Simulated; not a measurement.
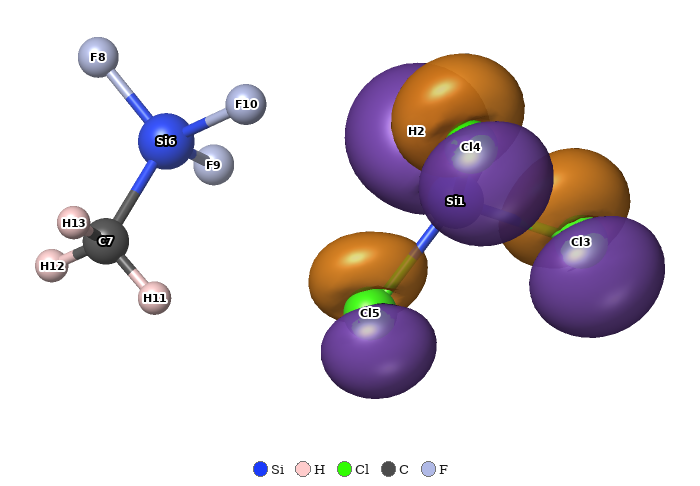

Figure 1: Cl$_{3}$HSi···CH$_{3}$F$_{3}$Si. The HOMO−1 at ±0.1 Å⁻³ᐟ² (orange and purple are the two phases), seen at a tilt.

The reactant side of a reaction path; geometry: PBE0-D4/def2-TZVP.

Method: RKS PBE0-D4/def2-TZVPP.

Input

```
crystal:
  periodic: [false, false, false]
  atoms:
    - {symbol: Si, position_ang: [-1.393591, -0.656286, -2.327603]}
    - {symbol: H, position_ang: [-0.582136, -1.750111, -1.783473]}
    - {symbol: Cl, position_ang: [-1.590647, -0.893840, -4.335347]}
    - {symbol: Cl, position_ang: [-3.229537, -0.642555, -1.468630]}
    - {symbol: Cl, position_ang: [-0.469337, 1.125014, -1.971611]}
    - {symbol: Si, position_ang: [0.827645, -0.458266, 1.311271]}
    - {symbol: C, position_ang: [1.007291, 1.318276, 1.692520]}
    - {symbol: F, position_ang: [1.257571, -1.366211, 2.529017]}
    - {symbol: F, position_ang: [1.706668, -0.899411, 0.075175]}
    - {symbol: F, position_ang: [-0.666345, -0.842294, 0.960612]}
    - {symbol: H, position_ang: [0.692985, 1.923034, 0.840301]}
    - {symbol: H, position_ang: [2.047371, 1.556160, 1.923994]}
    - {symbol: H, position_ang: [0.392163, 1.586491, 2.553772]}
basis:
  gaussian: {orbitals: def2-TZVPP}
hamiltonian: {xc: pbe0, dispersion: d4}
output: {orbitals: {seedname: orbitals}}
```

Launched as:

```sh
dft run in.yaml --threads 2 --pin off --events-out ev --progress --plain --max-ram 20480MiB --backend cuda --devices 0, --max-vram 18GiB
```

Q: Describe this orbital and give its energy.

A: It lies mainly on Cl3 (about 25 %), Cl4 (about 25 %), H2 (about 20 %), Si1 (about 15 %) and Cl5 (about 15 %). Its energy is −9.55 eV.

Run time: a run of the PBE0-D4/def2-TZVPP calculation behind this (13 atoms in its input) took 9 s on one NVIDIA H100 GPU, with 2 threads of AMD EPYC 7R13. The host and GPU were shared with other jobs. The program was a development build.
